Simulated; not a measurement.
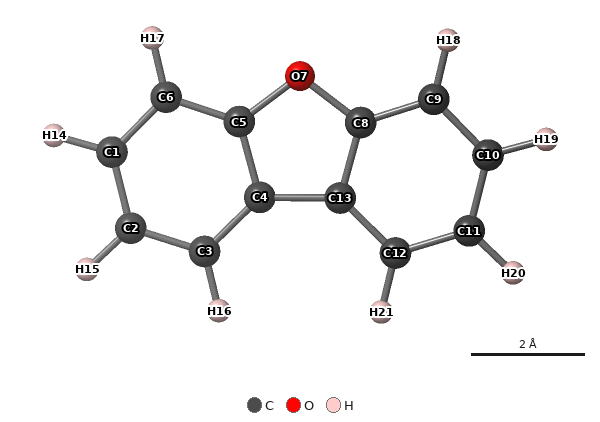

**Figure 1.** The structure (ball-and-stick view, seen on its broad side; atoms are numbered from 1 in the order of the input).

# C$_{12}$H$_{8}$O (charge −1): single-point calculation

The run: single-point calculation of C$_{12}$H$_{8}$O, charge −1, multiplicity 2. Method and program: UKS B3LYP-D3/ANO-RCC-VTZP.

The geometry comes from this level: PBE0-D4/def2-TZVP.

### Input
```yaml
crystal:
  periodic: [false, false, false]
  atoms:
    - {symbol: C, position_ang: [-2.994315, -1.417912, -0.780372]}
    - {symbol: C, position_ang: [-2.029982, -2.396484, -0.532925]}
    - {symbol: C, position_ang: [-0.733052, -2.051075, -0.194130]}
    - {symbol: C, position_ang: [-0.407176, -0.702464, -0.104507]}
    - {symbol: C, position_ang: [-1.393905, 0.255545, -0.357875]}
    - {symbol: C, position_ang: [-2.691614, -0.067307, -0.696737]}
    - {symbol: O, position_ang: [-0.910247, 1.523666, -0.227533]}
    - {symbol: C, position_ang: [0.403405, 1.393792, 0.113776]}
    - {symbol: C, position_ang: [1.270556, 2.441944, 0.342982]}
    - {symbol: C, position_ang: [2.573352, 2.108105, 0.680671]}
    - {symbol: C, position_ang: [2.980458, 0.776647, 0.781942]}
    - {symbol: C, position_ang: [2.094192, -0.260572, 0.547794]}
    - {symbol: C, position_ang: [0.782614, 0.051038, 0.207720]}
    - {symbol: H, position_ang: [-4.001558, -1.718824, -1.043589]}
    - {symbol: H, position_ang: [-2.304196, -3.442000, -0.608047]}
    - {symbol: H, position_ang: [0.010729, -2.815978, -0.003314]}
    - {symbol: H, position_ang: [-3.430842, 0.700499, -0.886366]}
    - {symbol: H, position_ang: [0.943244, 3.470612, 0.261422]}
    - {symbol: H, position_ang: [3.289841, 2.898837, 0.869762]}
    - {symbol: H, position_ang: [4.007052, 0.554943, 1.048201]}
    - {symbol: H, position_ang: [2.416944, -1.292112, 0.628124]}
basis:
  gaussian: {orbitals: ANO-RCC-VTZP, final_grid: {core_spheres: 8, valence_spheres: 7, degree: 23}, point_charges: [{charge: -1.00, position_ang: [7.930, -0.698, 0.253]}]}
total_charge: -1
magnetization: {spin_polarized: true, initial_magnetization: 1}
hamiltonian: {xc: {name: B3LYP-D3}}
```

Machine: 4 CPU threads, shared host.

Run as:
```bash
dft run in.yaml --threads 4 --pin off --events-out ev --progress --plain --max-ram 66560MiB --backend cuda --devices 0, --max-vram 37GiB
```

### What the program printed
```
Error: YAML parse error: error: line 29 column 19: hamiltonian.xc: no functional is named "B3LYP-D3"; the names, which are not case-sensitive, are SVWN5, SPW92, PBE, PBE0, PBEsol, revPBE, revPBE0, RPBE, rPW86-PBE, HSE06, wPBEh, LC-wPBE, HISS, HF, BLYP, B3LYP, B3LYP5, BHLYP, CAM-B3LYP, r2SCAN, r2SCANh, r2SCAN0, r2SCAN50, B97, wB97, wB97X, wB97X-V, B97M-V, wB97M-V, B2PLYP, B2GP-PLYP, PBE0-DH, PBE-QIDH
  --> <input>:29:19
   |
27 | total_charge: -1
28 | magnetization: {spin_polarized: true, initial_magnetization: 1}
29 | hamiltonian: {xc: {name: B3LYP-D3}}
   |                   ^ hamiltonian.xc: no functional is named "B3LYP-D3"; the names, which are not case-sensitive, are SVWN5, SPW92, PBE, PBE0, PBEsol, revPBE, revPBE0, RPBE, rPW86-PBE, HSE06, wPBEh, LC-wPBE, HISS, HF, BLYP, B3LYP, B3LYP5, BHLYP, CAM-B3LYP, r2SCAN, r2SCANh, r2SCAN0, r2SCAN50, B97, wB97, wB97X, wB97X-V, B97M-V, wB97M-V, B2PLYP, B2GP-PLYP, PBE0-DH, PBE-QIDH
```

### Outcome

| quantity | value |
| --- | --- |
| outcome | refused by the program |

### What went wrong

The input was spoiled on purpose: method. The program refused the input: “YAML parse error: error: line 29 column 19: hamiltonian.xc: no functional is named "B3LYP-D3" …”

Timing: the run behind this (21 atoms in its input) lasted 0.05 s of wall time on one NVIDIA H100 GPU, with 4 threads of AMD EPYC 7R13. The machine and GPU were shared with other jobs. The program was a development build.
